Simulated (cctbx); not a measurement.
# What bonding does to the structure factors of LiPd

LiPd, cubic, space group Pm3̄m (No. 221), with a = 2.997 Å. Static structure factors of the conventional cell, from a density by PBE in GPAW (a 550 eV cutoff and 8 × 8 × 8 k-points), are set against those of free spherical atoms at the same places. The cell and the atoms were relaxed with PBE first. The right panel gives the relative changes of the structure factors for X-rays and for electrons, without the weakest reflections.

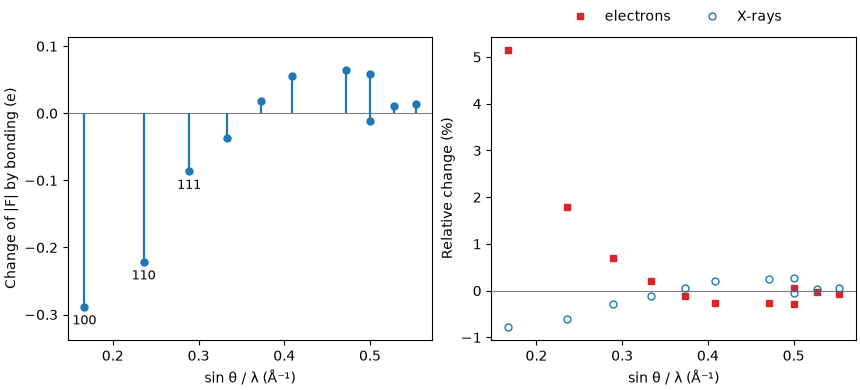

Among the reflections shown the largest change is on 100: |F| goes from 37.40 to 37.12 e, a change of −0.8 %. Past 0.33 Å⁻¹ no reflection shown changes by more than 0.07 e. The outer electrons, which bonding moves, are spread out in space, so they scatter to low angles; the compact cores rule the rest. Electrons feel the nuclei and the electrons together, and at low angles the two nearly cancel, so the same change of density weighs more: for electrons the structure factor of 100 changes by 5.1 %, for X-rays by −0.8 %.

```
reflection  d (Å)  free atoms (e)  crystal (e)  change (e)
       100  2.997           37.40        37.12      −0.288
       110  2.119           36.72        36.50      −0.221
       111  1.730           30.58        30.50      −0.086
       200  1.499           31.29        31.26      −0.037
       210  1.341           26.78        26.80       0.018
       211  1.224           27.92        27.97       0.056
       220  1.060           25.59        25.65       0.064
       221  0.999           22.63        22.69       0.059
```

The run says nothing on whether this crystal structure is the stable one.

Unless a measurement is named, the values are calculated.

Measured cost of this study's runs, whether or not they are used above (LiPd), all on 1 thread of Intel Xeon at 2.80GHz (Skylake/Cascade Lake), shared host:

| program | run | level | atoms | k-mesh | cutoff | wall time |
| --- | --- | --- | --- | --- | --- | --- |
| GPAW | SCF and density | PBE | 2 | 8×8×8 | 550 eV | 32 s |
| cctbx | structure factors | – | – | – | – | 0.67 s |

Each time is that of one step. Some steps read the files of earlier runs, which need not all be listed here.
